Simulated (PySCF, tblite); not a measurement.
# C4H9AsOS: geometry, infrared bands and NMR shifts

Wanted: the infrared bands and NMR shifts of C4H9AsOS (`C[AsH]C[C@@H](S)C=O`), by calculation.

Programs: tblite 0.8.0 and PySCF 2.14.0, with density-fitted response routines of our own. Each step states its level of theory. These are calculated values for one molecule in the gas phase, unless marked as measured. Atoms are numbered from 0 throughout.

## Step 1: The molecule as given

16 atoms, charge 0, multiplicity 1; geometry from: force field or distance geometry start.

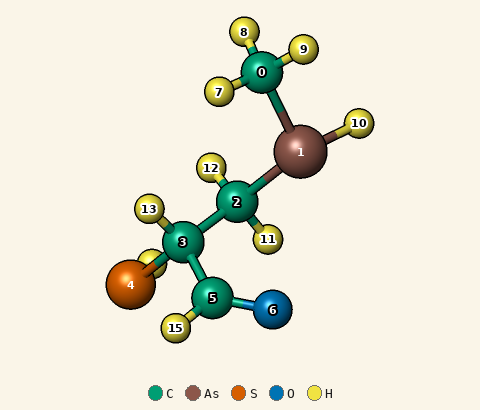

The starting geometry (carbon teal, arsenic brown, sulfur orange, oxygen blue, hydrogen yellow), atoms numbered.

## Step 2: Geometry optimisation with GFN2-xTB

The job: settings as JSON, then the geometry in Å.

```
{"job": {"kind": "relax", "xc": "GFN2-xTB", "basis": "xTB"}, "charge": 0, "multiplicity": 1}
C      2.454100     0.752000     0.914400
As     1.079600    -0.640600     0.821700
C     -0.197500    -0.437000    -0.603400
C     -1.176700     0.700200    -0.455500
S     -2.268100     0.684900    -1.892000
C     -2.072600     0.559800     0.745400
O     -2.022400    -0.359900     1.519000
H      1.925400     1.716000     1.025200
H      3.123200     0.771000     0.047000
H      3.103400     0.529300     1.799300
H      1.836400    -2.013400     0.585600
H     -0.805400    -1.392700    -0.652700
H      0.302600    -0.335200    -1.577900
H     -0.667100     1.695400    -0.417800
H     -1.835300    -0.316500    -2.776500
H     -2.787200     1.363200     0.906700
```

Command:

```console
> OMP_NUM_THREADS=1 python probes_run.py task.json out
```

This one command runs all jobs of the session in turn.

What it wrote:

```text
step      E/eV     max force
  0    -619.12558    3.636
  1    -619.44202    2.489
  2    -619.69964    2.128
  3    -619.80579    0.903
  4    -619.85964    0.721
  5    -619.93216    0.671
  6    -619.96959    0.633
  7    -620.02976    0.547
  8    -620.05914    0.399
  9    -620.08020    0.312
 10    -620.09537    0.254
 11    -620.10727    0.270
 12    -620.11555    0.219
 13    -620.12412    0.275
 14    -620.13306    0.271
 15    -620.14167    0.253
 16    -620.14795    0.168
 17    -620.15205    0.170
 18    -620.15603    0.179
 19    -620.16152    0.216
 20    -620.16852    0.258
 21    -620.17649    0.262
 22    -620.18496    0.221
 23    -620.19345    0.214
 24    -620.20066    0.196
 25    -620.20692    0.226
 26    -620.21206    0.165
 27    -620.21554    0.144
 28    -620.21837    0.110
 29    -620.22115    0.117
 30    -620.22389    0.124
 31    -620.22663    0.119
 32    -620.22958    0.155
 33    -620.23284    0.148
 34    -620.23581    0.247
 35    -620.23972    0.143
 36    -620.24386    0.118
 37    -620.24744    0.141
 38    -620.25152    0.192
 39    -620.25562    0.177
 40    -620.25927    0.154
 41    -620.26061    0.321
 42    -620.26429    0.192
 43    -620.26718    0.167
 44    -620.27455    0.155
 45    -620.27881    0.159
 46    -620.28314    0.139
 47    -620.28527    0.078
 48    -620.28618    0.149
 49    -620.28717    0.085
 50    -620.28803    0.072
 51    -620.28955    0.085
 52    -620.29014    0.073
 53    -620.29116    0.075
 54    -620.29169    0.050
 55    -620.29212    0.037
 56    -620.29242    0.037
 57    -620.29271    0.032
 58    -620.29295    0.033
 59    -620.29320    0.046
 60    -620.29353    0.055
 61    -620.29395    0.049
 62    -620.29444    0.044
 63    -620.29476    0.040
 64    -620.29501    0.050
 65    -620.29530    0.060
 66    -620.29568    0.053
 67    -620.29607    0.042
 68    -620.29641    0.046
 69    -620.29669    0.045
 70    -620.29698    0.042
 71    -620.29734    0.054
 72    -620.29782    0.054
 73    -620.29830    0.057
 74    -620.29876    0.051
 75    -620.29926    0.060
 76    -620.29983    0.060
 77    -620.30041    0.050
 78    -620.30099    0.061
 79    -620.30157    0.070
 80    -620.30221    0.067
 81    -620.30308    0.075
 82    -620.30445    0.104
 83    -620.30650    0.158
 84    -620.30905    0.169
 85    -620.31084    0.114
 86    -620.31195    0.115
 87    -620.31312    0.086
 88    -620.31380    0.058
 89    -620.31447    0.050
 90    -620.31530    0.048
 91    -620.31562    0.042
 92    -620.31609    0.052
 93    -620.31656    0.054
 94    -620.31707    0.046
 95    -620.31745    0.043
 96    -620.31771    0.039
 97    -620.31795    0.037
 98    -620.31829    0.041
 99    -620.31900    0.059
100    -620.31984    0.073
101    -620.32078    0.064
102    -620.32162    0.068
103    -620.32220    0.058
104    -620.32258    0.063
105    -620.32295    0.071
106    -620.32344    0.067
107    -620.32418    0.066
108    -620.32482    0.059
109    -620.32545    0.120
110    -620.32606    0.058
111    -620.32659    0.063
112    -620.32729    0.052
113    -620.32773    0.044
114    -620.32802    0.027
115    -620.32814    0.025
116    -620.32823    0.022
117    -620.32831    0.020
118    -620.32840    0.030
119    -620.32848    0.026
120    -620.32857    0.024
121    -620.32865    0.019
122    -620.32872    0.021
123    -620.32876    0.020
124    -620.32881    0.017
125    -620.32885    0.016
126    -620.32889    0.012
127    -620.32891    0.010
128    -620.32892    0.012
129    -620.32894    0.014
130    -620.32898    0.019
131    -620.32904    0.024
132    -620.32913    0.030
133    -620.32924    0.028
134    -620.32936    0.029
135    -620.32944    0.023
136    -620.32949    0.013
137    -620.32951    0.012
138    -620.32953    0.012
139    -620.32954    0.012
140    -620.32956    0.011
141    -620.32959    0.011
142    -620.32961    0.009
```

Step by step: (not every step is listed)

```csv
step,energy from step 0 (eV),largest force (eV/Å)
0,0.0000,3.6358
1,-0.3164,2.4885
2,-0.5741,2.1276
3,-0.6802,0.9034
4,-0.7341,0.7215
5,-0.8066,0.6712
6,-0.8440,0.6328
7,-0.9042,0.5473
8,-0.9336,0.3993
20,-1.0429,0.2581
32,-1.1040,0.1552
44,-1.1490,0.1546
56,-1.1668,0.0371
68,-1.1708,0.0455
80,-1.1766,0.0665
92,-1.1905,0.0520
104,-1.1970,0.0631
116,-1.2026,0.0225
128,-1.2033,0.0119
137,-1.2039,0.0118
138,-1.2039,0.0122
139,-1.2040,0.0117
140,-1.2040,0.0108
141,-1.2040,0.0110
142,-1.2040,0.0087
```

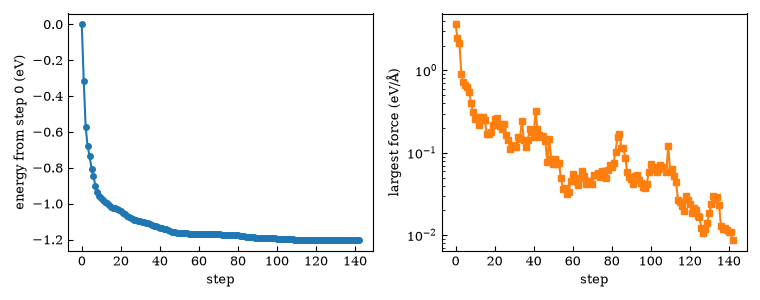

Energy and largest force along the relaxation.

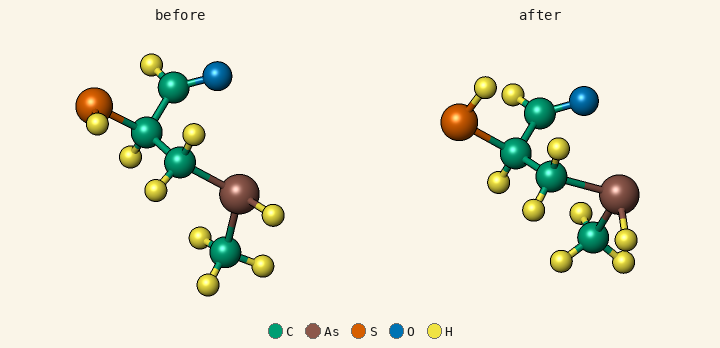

The geometry before (left) and after (right).

Distances of close pairs at the start and the end, largest changes first:

```csv
bond,before (Å),after (Å),change (Å)
As1–C2,1.924,2.003,+0.079
S4–H14,1.404,1.333,-0.072
As1–H10,1.585,1.518,-0.067
C3–S4,1.804,1.848,+0.044
C2–H11,1.134,1.094,-0.040
C0–H9,1.120,1.089,-0.031
C3–H13,1.119,1.095,-0.024
C5–H15,1.087,1.105,+0.018
```

The final coordinates are the input of the step that follows.

## Step 3: Vibrational analysis with GFN2-xTB

The job: settings as JSON, then the geometry in Å.

```
{"job": {"kind": "ir", "xc": "GFN2-xTB", "basis": "xTB"}, "charge": 0, "multiplicity": 1}
C      1.906786     0.716245     1.085878
As     0.998133    -1.029246     0.943647
C     -0.004521    -0.651131    -0.748811
C     -0.829690     0.607634    -0.647312
S     -2.066804     0.780581    -2.009844
C     -1.617320     0.723984     0.621170
O     -1.587051    -0.078536     1.511498
H      1.231581     1.449975     1.526964
H      2.244035     1.075343     0.114238
H      2.771992     0.623372     1.740721
H      2.157331    -1.663362     0.196654
H     -0.662803    -1.504806    -0.935822
H      0.686705    -0.569590    -1.590265
H     -0.218755     1.509011    -0.759883
H     -2.747390    -0.328503    -1.721474
H     -2.269826     1.615457     0.661229
```

What it wrote:

```text
mode    cm-1     km/mol
  1      47.0      0.81
  2      70.0      8.38
  3      97.9      0.80
  4     158.1      5.80
  5     198.0      1.34
  6     206.9      1.02
  7     230.2      2.70
  8     237.0     40.46
  9     271.6     16.34
 10     335.1      7.23
 11     569.6     35.58
 12     571.7     25.04
 13     599.5     59.81
 14     662.7      5.39
 15     719.4     12.92
 16     732.9     14.51
 17     805.2     20.77
 18     811.3     17.06
 19     849.5     65.22
 20     878.4     21.27
 21     893.2     70.94
 22     949.7      8.63
 23    1082.7     13.96
 24    1131.8     11.55
 25    1137.7      8.66
 26    1205.2      8.12
 27    1270.0     12.99
 28    1307.0      1.48
 29    1347.8     12.16
 30    1451.1      1.47
 31    1457.8      2.40
 32    1469.5      4.48
 33    1764.6    303.24
 34    1839.1    841.50
 35    2426.1    110.10
 36    2790.3     87.06
 37    2929.3      1.95
 38    2938.9     34.41
 39    2957.9     14.63
 40    2977.6     26.53
 41    2980.5     40.79
 42    2998.0     24.12
```

Which atoms move in the most intense modes:

```csv
cm⁻¹,km/mol,atoms
600,59.8,C2 65 %
850,65.2,"H12 14 %, C2 14 %, H10 14 %, H11 10 %"
893,70.9,"H10 35 %, H7 28 %, C0 15 %, H8 13 %"
1765,303.2,"C5 59 %, O6 40 %"
1839,841.5,H10 98 %
2426,110.1,H14 97 %
2790,87.1,H15 94 %
2980,40.8,"H8 62 %, H7 28 %"
```

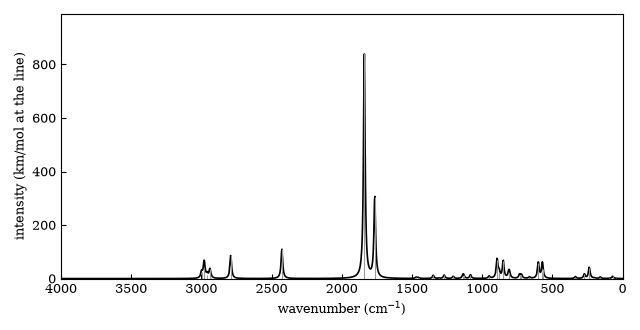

The infrared spectrum from these modes, unscaled. Lines are broadened to a width of 14 cm⁻¹ (Lorentzian).

## Step 4: Nuclear shieldings: PBE0/pcSseg-1

Settings changed since step 3:

```diff
@@ -1,2 +1,2 @@
-{"job": {"kind": "ir", "xc": "GFN2-xTB", "basis": "xTB"}, "charge": 0, "multiplicity": 1}
+{"job": {"kind": "nmr", "xc": "PBE0", "basis": "pcSseg-1"}, "charge": 0, "multiplicity": 1}
 C      1.906786     0.716245     1.085878
```

Method: GIAO PBE0/pcSseg-1 NMR shielding, non-relativistic, gas phase.

What it wrote:

```text
coarse grid: 61800 points
cycle   1  E = -2866.0030068389  dE = -6.154e-02  |g| = 1.029e+00  |ddm| = 3.753e+00
cycle   2  E = -2865.5916886541  dE =  4.113e-01  |g| = 1.710e+00  |ddm| = 2.327e+00
cycle   3  E = -2866.1233702799  dE = -5.317e-01  |g| = 3.567e-01  |ddm| = 1.960e+00
cycle   4  E = -2866.1445123971  dE = -2.114e-02  |g| = 9.026e-02  |ddm| = 3.040e-01
cycle   5  E = -2866.1457523546  dE = -1.240e-03  |g| = 2.467e-02  |ddm| = 1.074e-01
cycle   6  E = -2866.1459144148  dE = -1.621e-04  |g| = 6.635e-03  |ddm| = 3.189e-02
cycle   7  E = -2866.1459228585  dE = -8.444e-06  |g| = 2.135e-03  |ddm| = 7.726e-03
final grid: 129208 points
cycle   8  E = -2866.1458804424  dE =  1.348e-06  |g| = 3.475e-03  |ddm| = 7.150e-03
cycle   9  E = -2866.1458752332  dE =  5.209e-06  |g| = 6.198e-03  |ddm| = 9.303e-03
cycle  10  E = -2866.1458830380  dE = -7.805e-06  |g| = 7.117e-04  |ddm| = 5.658e-03
cycle  11  E = -2866.1458831458  dE = -1.078e-07  |g| = 6.649e-05  |ddm| = 6.401e-04
cycle  12  E = -2866.1458831469  dE = -1.092e-09  |g| = 2.207e-05  |ddm| = 1.110e-04
cycle  13  E = -2866.1458831470  dE = -8.595e-11  |g| = 5.099e-06  |ddm| = 2.195e-05
converged SCF energy = -2866.1458831470

GIAO shielding tensors (ppm)
atom      isotropic    diamagn.    paramagn.     s11        s22        s33       span
  0 C      183.981     249.212     -65.231    173.758    186.528    191.656     17.898
  1 As    1538.866    2873.206   -1334.340   1417.244   1535.370   1663.985    246.741
  2 C      158.047     247.234     -89.187    134.271    164.765    175.104     40.833
  3 C      134.407     252.309    -117.902    107.899    136.537    158.784     50.885
  4 S      529.741    1054.871    -525.131    341.067    499.190    748.964    407.897
  5 C      -12.418     248.371    -260.790   -104.680    -14.618     82.043    186.723
  6 O     -313.062     403.442    -716.504   -867.781   -415.850    344.446   1212.227
  7 H       31.192      30.829       0.363     25.952     30.080     37.545     11.593
  8 H       30.575      30.837      -0.262     25.193     28.311     38.222     13.029
  9 H       30.768      28.463       2.305     25.230     26.963     40.110     14.881
 10 H       27.921      30.123      -2.202     21.302     23.502     38.958     17.656
 11 H       30.547      31.768      -1.220     24.160     31.118     36.364     12.204
 12 H       28.993      31.255      -2.262     22.384     29.951     34.644     12.259
 13 H       28.782      32.269      -3.487     22.287     30.643     33.415     11.127
 14 H       30.247      29.911       0.336     23.011     28.829     38.900     15.890
 15 H       22.037      28.321      -6.284     19.661     20.841     25.608      5.946
```

It took 34 s on 1 thread of Arm Neoverse V1, shared host; peak memory 0.81 GiB.

Shifts follow as δ = σ(reference) − σ, with reference shieldings (ppm) from runs at the same level and on the same kind of geometry: 1H TMS 31.72, 13C TMS 186.9, 17O H2O 336.1, 33S CS2 504, 75As AsH3 1989. The references are single molecules in the gas phase, so shifts against H2O, NH3, PH3, H3PO4 or CFCl3 are not on the usual liquid scales and can be off by tens of ppm. Shifts against hydride references such as AlH4− lie on their own scale. Atoms listed in one row are averaged.

```csv
atoms,environment,σ (ppm),δ (ppm)
C5,aldehyde carbonyl carbon,-12.4,199.3
C3,"sp3 CH bonded to S, α to a carbonyl",134.4,52.5
C2,sp3 CH2 bonded to As,158.0,28.9
C0,methyl carbon bonded to As,184.0,2.9
H15,hydrogen on an aldehyde carbonyl carbon,22.04,9.68
H10,hydrogen on an arsenic bonded to 2 C,27.92,3.80
H13,"hydrogen on an sp3 CH bonded to S, α to a carbonyl",28.78,2.94
H12,hydrogen on an sp3 CH2 bonded to As,28.99,2.72
H14,hydrogen on a thiol sulfur,30.25,1.47
H11,hydrogen on an sp3 CH2 bonded to As,30.55,1.17
"H7, H8, H9",hydrogen on a methyl carbon bonded to As,30.84,0.87
As1,"arsenic bonded to 2 C, H",1539,450
S4,thiol sulfur,530,-26
O6,aldehyde oxygen,-313.1,649.1
```

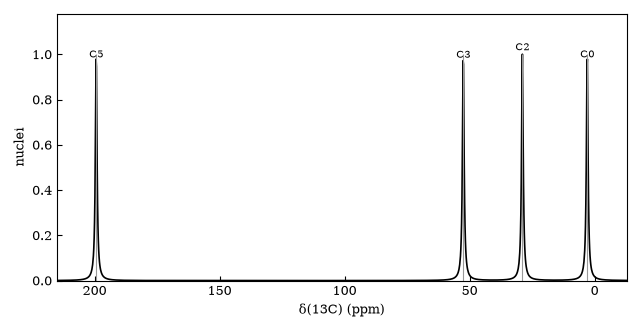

13C lines at the computed shifts, without couplings. Lines are broadened to a width of 0.79 ppm (Lorentzian).

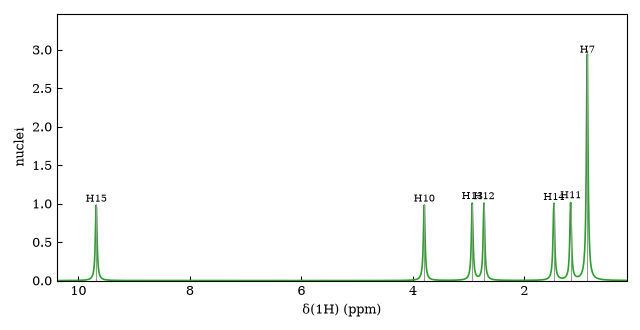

1H lines at the computed shifts, without couplings. Lines are broadened to a width of 0.04 ppm (Lorentzian).

Charges from the same density, by scheme (e):

```csv
atoms,Mulliken,IAO,Hirshfeld,ESP fit
C0,-0.44,-0.61,-0.18,-0.16
As1,0.08,0.40,0.17,-0.11
C2,-0.25,-0.44,-0.13,-0.04
C3,-0.48,-0.22,-0.04,-0.23
S4,-0.05,-0.05,-0.03,-0.32
C5,0.31,0.25,0.12,0.61
O6,-0.34,-0.37,-0.19,-0.46
```

IAO charges:

C0 -0.61; As1 0.40; C2 -0.44; C3 -0.22; S4 -0.05; C5 0.25; O6 -0.37; H7 0.15; H8 0.14; H9 0.16; H10 -0.07; H11 0.15; H12 0.15; H13 0.17; H14 0.09; H15 0.11

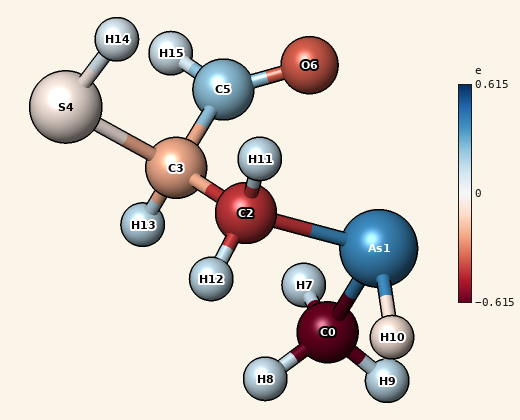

IAO charges, as colours on the atoms.

Mayer bond orders: C0–As1 1.02, As1–C2 0.97, C2–C3 0.97, C3–S4 1.01, C3–C5 0.92, C5–O6 1.99.

## Step 5: Summary of results

| quantity | value |
| --- | --- |
| strongest single infrared mode (GFN2-xTB) | 1839 cm⁻¹, 842 km/mol |
| zero-point energy (GFN2-xTB) | 72.0 kcal/mol |
| 13C shifts against TMS (PBE0/pcSseg-1) | 199.3, 52.5, 28.9, 2.9 ppm |
| 1H shifts against TMS (PBE0/pcSseg-1, means over atoms taken as alike) | 9.68, 3.80, 2.94, 2.72, 1.47, 1.17, 0.87 ppm |
| 75As shifts against AsH3 (PBE0/pcSseg-1) | 450 ppm |
| 33S shifts against CS2 (PBE0/pcSseg-1) | -26 ppm |
| 17O shifts against H2O (PBE0/pcSseg-1) | 649.1 ppm |

**Reading.** Over 142 steps the energy fell by 1.204 eV; of the close pairs, As1–C2 changed most, 1.924 to 2.003 Å. All 42 modes are real, so the xTB geometry is a minimum. The strongest single mode, at 1839 cm⁻¹, moves mainly H10. Unscaled tight-binding wavenumbers are off by several per cent, some by more. Its intensities can rank the bands wrongly. C5 (aldehyde carbonyl carbon) lies farthest downfield among carbon, at 199.3 ppm; the double bond to the heteroatom, with no lone-pair donor beside it, deshields it most. The most deshielded hydrogen is H15 (hydrogen on an aldehyde carbonyl carbon), at 9.68 ppm: the formyl region, downfield of aromatic protons. At PBE0/pcSseg-1: The widest tensor belongs to O6: span 1212 ppm, with a paramagnetic part of -717 ppm. Spin-orbit coupling is left out, which matters for shieldings and couplings at and beside the heavy atoms.
